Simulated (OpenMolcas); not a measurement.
# Property calculation, with input and output: CH$_{3}$FSi (charge −1) (part 1 of 2)

System: CH$_{3}$FSi, charge −1, multiplicity 2.
Method: HF/pc-2, UHF, PCM solvent heptane (OpenMolcas 26.06).

The geometry is that of the parent species in another charge or spin state. The geometry comes from this level: GFN2-xTB.

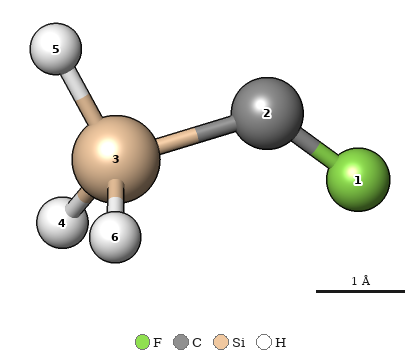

*The input geometry (ball-and-stick view, seen at a tilt; atoms are numbered from 1 in the order of the input).*

Key numbers

| quantity | value |
| --- | --- |
| outcome | converged |
| total energy | −427.968254 hartree |
| basis functions | 136 |
| ⟨S²⟩ | 0.764 |
| hardware | 1 thread of Intel Xeon (Granite Rapids), 192 GiB of memory available, shared host |
| wall time | 18 s |
| peak memory | 0.23 GiB |

Input
```
&GATEWAY
 BASISSET
 F.pc-2....
 F1 0.224090 -1.972460 1.187430 angstrom
 End of Basis
 BASISSET
 C.pc-2....
 C2 0.716820 -1.061660 0.372510 angstrom
 End of Basis
 BASISSET
 Si.pc-2....
 Si3 -0.092860 0.468300 -0.264490 angstrom
 End of Basis
 BASISSET
 H.pc-2....
 H4 -1.296310 0.138890 -1.040580 angstrom
 H5 0.933630 1.077090 -1.098720 angstrom
 H6 -0.485360 1.349840 0.843840 angstrom
 End of Basis
 RF-INPUT
 PCM-Model
 Solvent=heptane
 End of RF-Input

&SEWARD
 LOW

&SCF
 UHF
 CHARGE=-1
 SPIN=2
 PRORBITALS=1 1
```

Command:
```bash
export MOLCAS_MEM=1860
pymolcas test.input > test.log
```

The program's output
```
--- Start Module: gateway ---

                                              &GATEWAY

                       available to each process: 1.9 GB of memory, 1 thread

++    Symmetry information:
      ---------------------

                    Character Table for C1

                             E
                    a        1  x, y, xy, Rz, z, xz, Ry, yz, Rx, I
--

++    Basis set information:
      ----------------------

      Basis set label: F.PC-2.........

      Electronic valence basis set:
      ------------------
      Associated Effective Charge   9.000000 au
      Associated Actual Charge      9.000000 au
      Nuclear Model: Point charge

      Shell  nPrim  nBasis  Cartesian Spherical Contaminant
         s      10       4        X
         p       6       3        X
         d       2       2                 X
         f       1       1                 X

      Basis set label: C.PC-2.........

      Electronic valence basis set:
      ------------------
      Associated Effective Charge   6.000000 au
      Associated Actual Charge      6.000000 au
      Nuclear Model: Point charge

      Shell  nPrim  nBasis  Cartesian Spherical Contaminant
         s      10       4        X
         p       6       3        X
         d       2       2                 X
         f       1       1                 X

      Basis set label: SI.PC-2.........

      Electronic valence basis set:
      ------------------
      Associated Effective Charge  14.000000 au
      Associated Actual Charge     14.000000 au
      Nuclear Model: Point charge

      Shell  nPrim  nBasis  Cartesian Spherical Contaminant
         s      13       5        X
         p      10       4        X
         d       2       2                 X
         f       1       1                 X

      Basis set label: H.PC-2.........

      Electronic valence basis set:
      ------------------
      Associated Effective Charge   1.000000 au
      Associated Actual Charge      1.000000 au
      Nuclear Model: Point charge

      Shell  nPrim  nBasis  Cartesian Spherical Contaminant
         s       6       3        X
         p       2       2        X
         d       1       1                 X
--

++    Molecular structure info:
      -------------------------

                    ************************************************
                    **** Cartesian Coordinates / bohr, angstrom ****
                    ************************************************

     Center  Label                x              y              z                     x              y              z
        1      F1               0.423469      -3.727409       2.243917              0.224090      -1.972460       1.187430
        2      C2               1.354593      -2.006247       0.703942              0.716820      -1.061660       0.372510
        3      SI3             -0.175480       0.884959      -0.499814             -0.092860       0.468300      -0.264490
        4      H4              -2.449671       0.262464      -1.966411             -1.296310       0.138890      -1.040580
        5      H5               1.764305       2.035405      -2.076280              0.933630       1.077090      -1.098720
        6      H6              -0.917197       2.550828       1.594626             -0.485360       1.349840       0.843840

                    ***************************************
                    *    InterNuclear Distances / bohr    *
                    ***************************************

               1 F1            2 C2            3 SI3           4 H4            5 H5            6 H6
    1 F1       0.000000
    2 C2       2.490164        0.000000
    3 SI3      5.400068        3.485573        0.000000
    4 H4       6.473089        5.172065        2.776752        0.000000
    5 H5       7.326116        4.922646        2.751643        4.573072        0.000000
    6 H6       6.452536        5.169263        2.777039        4.501786        4.575114        0.000000

                    *******************************************
                    *    InterNuclear Distances / angstrom    *
                    *******************************************

               1 F1            2 C2            3 SI3           4 H4            5 H5            6 H6
    1 F1       0.000000
    2 C2       1.317738        0.000000
    3 SI3      2.857593        1.844486        0.000000
    4 H4       3.425411        2.736939        1.469394        0.000000
    5 H5       3.876814        2.604952        1.456107        2.419965        0.000000
    6 H6       3.414535        2.735456        1.469546        2.382242        2.421046        0.000000

                    **************************************
                    *    Valence Bond Angles / degree    *
                    **************************************
                          Atom centers                 Phi
                      4 H4       3 SI3      5 H5       111.62
                      4 H4       3 SI3      6 H6       108.31
                      5 H5       3 SI3      6 H6       111.69
--

            Nuclear Potential Energy             92.50143631 au

--- Stop Module: gateway /rc=_RC_ALL_IS_WELL_ ---

--- Start Module: seward ---

                                              &SEWARD

                       available to each process: 1.9 GB of memory, 1 thread

               SEWARD will generate:
                  Multipole Moment integrals up to order  2
                  Kinetic Energy integrals
                  Nuclear Attraction integrals (point charge)
                  One-Electron Hamiltonian integrals
                  Velocity integrals
                  Reaction Field integrals (PCM)
                  Orbital angular momentum around (  0.2867  -1.0524   0.5585 )
                  Velocity quadrupole around (  0.2867  -1.0524   0.5585 )
                  Cholesky decomposed two-electron repulsion integrals
                   - CD Threshold:   1.00E-04

                   Integrals are discarded if absolute value <: 1.00E-40
                   Integral cutoff threshold is set to       <: 1.00E-40

            Nuclear Potential Energy             92.50143631 au

      Basis set specifications :
      Symmetry species         a
      Basis functions          136

--- Stop Module: seward /rc=_RC_ALL_IS_WELL_ ---
--- Module seward spent 4 seconds ---

--- Start Module: scf ---

                                                &SCF

                       available to each process: 1.9 GB of memory, 1 thread

++    Input section:
      --------------

      Header of the integral files:

      Cartesian coordinates in angstrom:
      -----------------------------------------------------
      No.  Label        X            Y            Z
      -----------------------------------------------------
       1   F1         0.22409000  -1.97246000   1.18743000
       2   C2         0.71682000  -1.06166000   0.37251000
       3   SI3       -0.09286000   0.46830000  -0.26449000
       4   H4        -1.29631000   0.13889000  -1.04058000
       5   H5         0.93363000   1.07709000  -1.09872000
       6   H6        -0.48536000   1.34984000   0.84384000
      -----------------------------------------------------
      Nuclear repulsion energy =   92.50143631
--

++    Orbital specifications:
      -----------------------

      Symmetry species               1
                                     a
      Frozen orbitals                0
      Start temperature = 0.500
      End temperature   = 0.010
      Temperature Factor= 0.460
      Deleted orbitals               0
      Total number of orbitals     136
      Number of basis functions    136
--

      Molecular charge                          -1.000

      Polarizable Continuum Model (PCM) activated
      Solvent: heptane
      Version: Dielectric
      Average area for surface element on the cavity boundary: 0.4000 angstrom^2
      Minimum radius for added spheres: 0.2000 angstrom
      Calculation type: equilibrium

++    Optimization specifications:
      ----------------------------

      SCF Algorithm: LK-Cholesky USCF
      LK screening threshold:                     4.50E-02
      Local-Exchange (LK) algorithm.
       - the density matrix is decomposed
      The actual AO density is used
      Number of density matrices in core                 5
      Maximum number of NDDO SCF iterations            400
      Maximum number of HF SCF iterations              400
      Threshold for SCF energy change             1.00E-09
      Threshold for density matrix                1.00E-04
      Threshold for Fock matrix                   1.50E-04
      Threshold for linear dependence             1.00E-09
      Threshold at which DIIS is turned on        1.50E-01
      Maximum depth in the DIIS procedure                5
      Maximum depth in the BFGS Hessian update          30
      Threshold at which QNR/C2DIIS is turned on  7.50E-02
      Threshold for Norm(delta) (QNR/C2DIIS)      1.00E-03
      All orbitals punched on: UHFORB
--

      Input vectors read from INPORB
      Orbital file label: *Guess orbitals

++ Convergence information
                               UHF SCF        iterations: Energy and convergence statistics

Iter     Tot. SCF        One-elec.       Two-elec.     Energy      Max Dij or  Max Fij      DNorm      TNorm      AccCon     Time
         Energy          Energy          Energy        Change      Delta Norm                                                in Sec.
   1  -423.214955682  -671.095777949   209.181392828   0.00E+00    2.89E-01*   9.99E-01*    8.27E+00   1.23E+02   None         2.
   2  -424.125147756  -663.970767714   201.146190518  -9.10E-01*   4.06E-01*   3.73E-01*    2.84E+01   1.20E+02   EDIIS        1.
   3  -426.527963600  -674.908936793   209.681543754  -2.40E+00*   3.76E-01*   3.82E-01*    7.70E+00   1.23E+02   EDIIS        1.
   4  -427.219987798  -672.389389264   206.469972027  -6.92E-01*   2.52E-01*   3.09E-01*    9.32E+00   1.22E+02   EDIIS        1.
   5  -427.769415698  -675.612283137   209.143438000  -5.49E-01*   2.12E-01*   2.12E-01*    6.92E+00   1.23E+02   EDIIS        1.
   6  -427.901279179  -674.671410644   208.070702026  -1.32E-01*   1.23E-01*   1.42E-01*    7.10E+00   1.23E+02   EDIIS        1.
   7  -427.951054812  -674.664028738   208.013544487  -4.98E-02*   5.12E-02*   6.78E-02*    6.98E+00   1.23E+02   EDIIS        0.
   8  -427.962664905  -675.054405320   208.392310976  -1.16E-02*   2.79E-02*   3.26E-02*    6.99E+00   1.23E+02   EDIIS        0.
   9  -427.967082101  -674.763077373   208.096565833  -4.42E-03*   1.46E-02*   1.69E-02*    6.98E+00   1.23E+02   EDIIS        0.

       Fermi aufbau procedure completed!
      nOcc(alpha)=   17
      nOcc(beta) =   16

  10  -427.967757765  -674.975965490   208.308778286  -6.76E-04*   5.49E-03*   6.66E-03*    6.98E+00   1.23E+02   c2DIIS       1.
  11  -427.968222088  -674.888009274   208.220357747  -4.64E-04*   8.47E-03*   8.89E-04*    6.98E+00   1.23E+02   QNRc2DIIS    1.
  12  -427.968241377  -674.895542379   208.227871563  -1.93E-05*   1.38E-02*   5.08E-04*    6.98E+00   1.23E+02   QNRc2DIIS    0.
  13  -427.968253396  -674.895474378   208.227791543  -1.20E-05*   1.29E-03*   1.42E-04     6.98E+00   1.23E+02   QNRc2DIIS    0.
  14  -427.968253805  -674.900102338   208.232419093  -4.09E-07*   1.47E-03*   9.69E-05     6.98E+00   1.23E+02   QNRc2DIIS    0.
  15  -427.968253998  -674.898716245   208.231032809  -1.92E-07*   4.34E-04    2.74E-05     6.98E+00   1.23E+02   QNRc2DIIS    0.
  16  -427.968254020  -674.898550060   208.230866601  -2.25E-08*   3.92E-04    2.83E-05     6.98E+00   1.23E+02   QNRc2DIIS    1.
  17  -427.968254033  -674.898499418   208.230815945  -1.33E-08*   6.19E-04    2.52E-05     6.98E+00   1.23E+02   QNRc2DIIS    1.
  18  -427.968254053  -674.898639150   208.230955658  -1.96E-08*   1.19E-04    6.15E-06     6.98E+00   1.23E+02   QNRc2DIIS    1.
  19  -427.968254053  -674.898634420   208.230950928  -7.63E-11    3.02E-05    5.51E-06     6.98E+00   1.23E+02   QNRc2DIIS    1.

       Convergence after  19 Iterations
--

 *****************************************************************************************************************************
 *                                             SCF/KS-DFT Program, Final results                                             *
 *                                                       Final Results                                                       *
 *****************************************************************************************************************************

::    Total SCF energy                               -427.9682540531
      One-electron energy                            -674.8986344198
      Two-electron energy                             208.2309509278
      Nuclear repulsion energy                         38.6994294389
      Kinetic energy (interpolated)                   429.0150598127
      Virial theorem                                    0.9975599790
      Total spin, S(S+1)                                0.7643863598
      Total spin, S                                     0.5071674934
      Max non-diagonal density matrix element           0.0000162599
      Max non-diagonal Fock matrix element              0.0000031231

      All orbitals with orbital energies smaller than  E(LUMO)+0.5 are printed

++    Molecular orbitals:
      -------------------

      Title: UHF orbitals (alpha)

      Molecular orbitals for symmetry species 1: a
```
